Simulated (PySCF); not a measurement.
## C4H4F3O (charge −1): NMR shielding calculation

- system: C4H4F3O, charge −1
- method: GIAO PBE0/pcSseg-1 NMR shielding, non-relativistic, gas phase (PySCF 2.14.0)

The geometry comes from this level: GFN2-xTB. Figures and captions count atoms from 1; the log counts them from 0 in places.

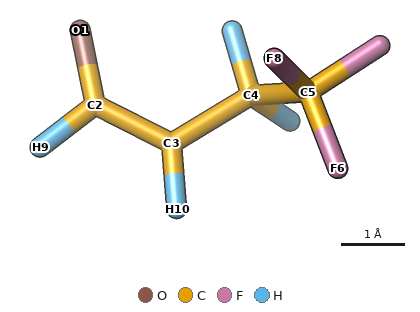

Fig. 1: The structure as given in the input (stick view, seen at a tilt; atoms are numbered from 1 in the order of the input). Bond lengths as drawn: C–C 1.36 to 1.51 Å, C–F 1.34 to 1.37 Å, C–H 1.08 to 1.13 Å and C–O 1.26 Å.

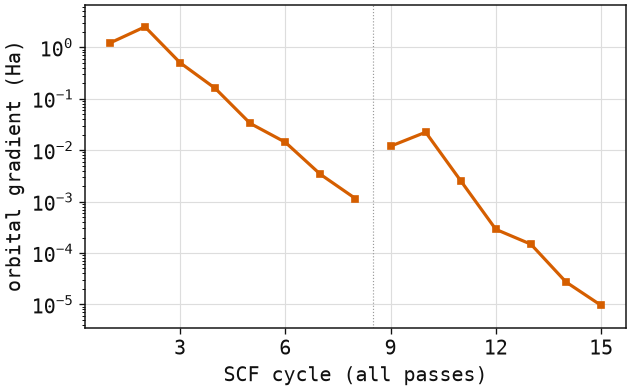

Fig. 2: Convergence of the self-consistent field: orbital gradient against the SCF cycle. The dotted line marks the change from a coarse to the final integration grid. The first 8 cycles use a coarse grid, the final grid takes over at cycle 9, and the field converges after 15 cycles in all.

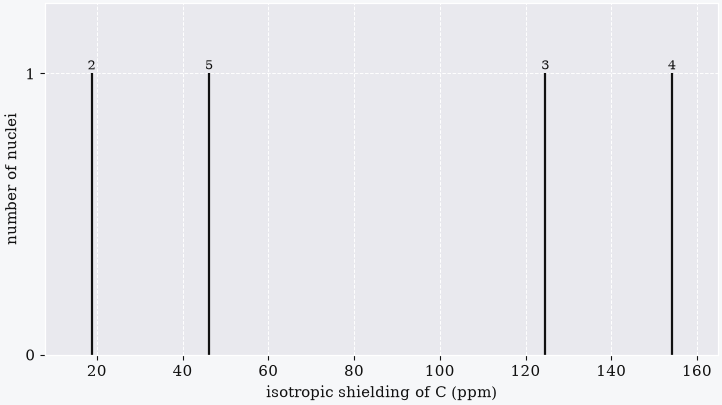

Fig. 3: Isotropic shieldings of the carbon nuclei in this fixed geometry, labelled by atom number; shielding grows to the right, so chemical shift grows to the left. The least shielded is C2 (18.8 ppm), the most shielded C4 (154.1 ppm).

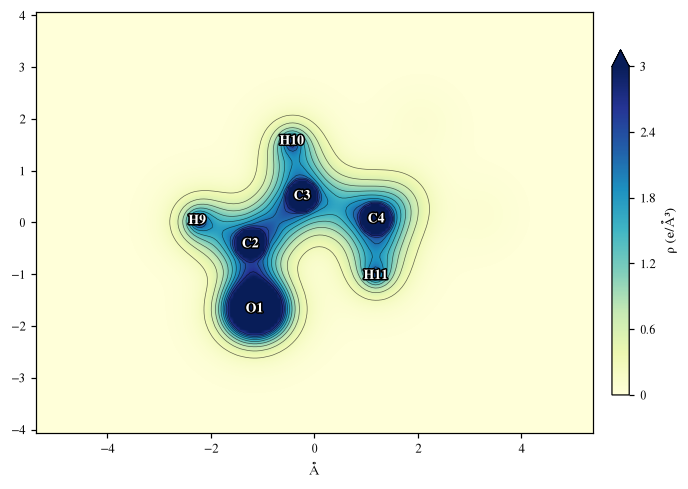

Fig. 4: Electron density on the plane of atoms O1, C2 and C3. The section cuts through O, C and H sites. C–O (1.26 Å): ρ at the midpoint is about 2.9 e/Å³. C–C (1.36 Å): ρ is about 2.2 e/Å³ halfway. C–C (1.50 Å): ρ is about 1.7 e/Å³ halfway.

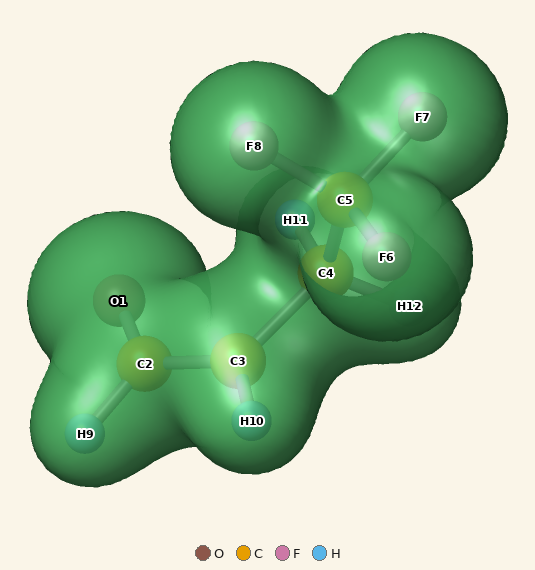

Fig. 5: Isosurface of the total electron density at 0.2 e/Å³ (green), seen at an oblique angle. At this value the surface is in one piece. On the grid the lowest density along these lines, outside the cores, is 2.6 e/Å³ (C–O, 1.26 Å), 1.9 e/Å³ (C–F, 1.34 Å), 2.2 e/Å³ (C–C, 1.36 Å) and 1.8 e/Å³ (C–H, 1.08 Å).

The input that produced these results follows, with the program's output.

The input:
```
{"job": {"kind": "nmr", "xc": "PBE0", "basis": "pcSseg-1"}, "charge": -1, "multiplicity": 1}
O      2.226225    -0.068979     1.357807
C      2.005583     0.100550     0.133067
C      0.849208    -0.111901    -0.557417
C     -0.373782    -0.593118     0.161304
C     -1.539030     0.356032     0.032128
F     -1.985315     0.490608    -1.240297
F     -2.648598    -0.060680     0.723293
F     -1.315912     1.604009     0.467848
H      2.856598     0.459285    -0.511700
H      0.781977     0.058120    -1.621995
H     -0.106569    -0.666077     1.218726
H     -0.749186    -1.568535    -0.188793
```

The first line tells a small driver script what to run in PySCF; the rest is the geometry in Å.

Command:
```bash
OMP_NUM_THREADS=1 python <driver script> task.json out
```

The program's output:
```
coarse grid: 11168 points
cycle   1  E = -528.6699144912  dE =  1.243e+00  |g| = 1.207e+00  |ddm| = 3.073e+00
cycle   2  E = -527.6375402874  dE =  1.032e+00  |g| = 2.494e+00  |ddm| = 5.788e+00
cycle   3  E = -528.8969252523  dE = -1.259e+00  |g| = 5.000e-01  |ddm| = 5.313e+00
cycle   4  E = -528.9461400754  dE = -4.921e-02  |g| = 1.590e-01  |ddm| = 6.639e-01
cycle   5  E = -528.9506799748  dE = -4.540e-03  |g| = 3.302e-02  |ddm| = 1.238e-01
cycle   6  E = -528.9508737028  dE = -1.937e-04  |g| = 1.421e-02  |ddm| = 3.238e-02
cycle   7  E = -528.9509196368  dE = -4.593e-05  |g| = 3.382e-03  |ddm| = 1.780e-02
cycle   8  E = -528.9509215912  dE = -1.954e-06  |g| = 1.141e-03  |ddm| = 4.289e-03
final grid: 112344 points
cycle   9  E = -529.0280781830  dE = -2.981e-05  |g| = 1.190e-02  |ddm| = 2.272e-02
cycle  10  E = -529.0280086020  dE =  6.958e-05  |g| = 2.227e-02  |ddm| = 3.009e-02
cycle  11  E = -529.0281047179  dE = -9.612e-05  |g| = 2.531e-03  |ddm| = 2.378e-02
cycle  12  E = -529.0281060344  dE = -1.317e-06  |g| = 2.880e-04  |ddm| = 2.972e-03
cycle  13  E = -529.0281060428  dE = -8.330e-09  |g| = 1.481e-04  |ddm| = 2.898e-04
cycle  14  E = -529.0281060465  dE = -3.706e-09  |g| = 2.730e-05  |ddm| = 1.094e-04
cycle  15  E = -529.0281060466  dE = -1.324e-10  |g| = 9.586e-06  |ddm| = 2.561e-05
converged SCF energy = -529.0281060466

GIAO shielding tensors (ppm)
atom      isotropic    diamagn.    paramagn.     s11        s22        s33       span
  0 O       15.765     405.067    -389.302   -218.772    -77.253    343.319    562.091
  1 C       18.755     241.485    -222.729    -87.573     52.273     91.566    179.139
  2 C      124.603     257.330    -132.727     53.510    142.417    177.882    124.372
  3 C      154.116     248.203     -94.086    127.011    151.920    183.419     56.408
  4 C       46.155     242.858    -196.703     33.605     41.572     63.287     29.682
  5 F      256.503     475.429    -218.927    161.807    254.883    352.818    191.011
  6 F      250.203     473.606    -223.403    148.690    243.466    358.454    209.764
  7 F      261.104     475.307    -214.203    175.164    265.170    342.976    167.812
  8 H       23.367      27.432      -4.064     19.854     22.989     27.258      7.404
  9 H       29.359      34.052      -4.693     26.207     29.829     32.043      5.836
 10 H       27.230      30.166      -2.935     22.825     27.433     31.433      8.608
 11 H       29.373      29.853      -0.480     23.422     29.246     35.452     12.030
```

Key numbers:

| quantity | value |
| --- | --- |
| outcome | converged |
| total energy | −529.028106 hartree |
| HOMO | −0.03 eV |
| LUMO | 6.15 eV |
| isotropic shielding, O | 15.8 ppm |
| isotropic shielding, C | 18.8 to 154.1 ppm |
| isotropic shielding, F | 250.2 to 261.1 ppm |
| isotropic shielding, H | 23.4 to 29.4 ppm |
| hardware | 1 CPU thread, shared host |
| wall time | 22 s |
| peak memory | 0.71 GiB |

Hardware: one thread of Arm Neoverse V1. The machine was shared with other jobs.
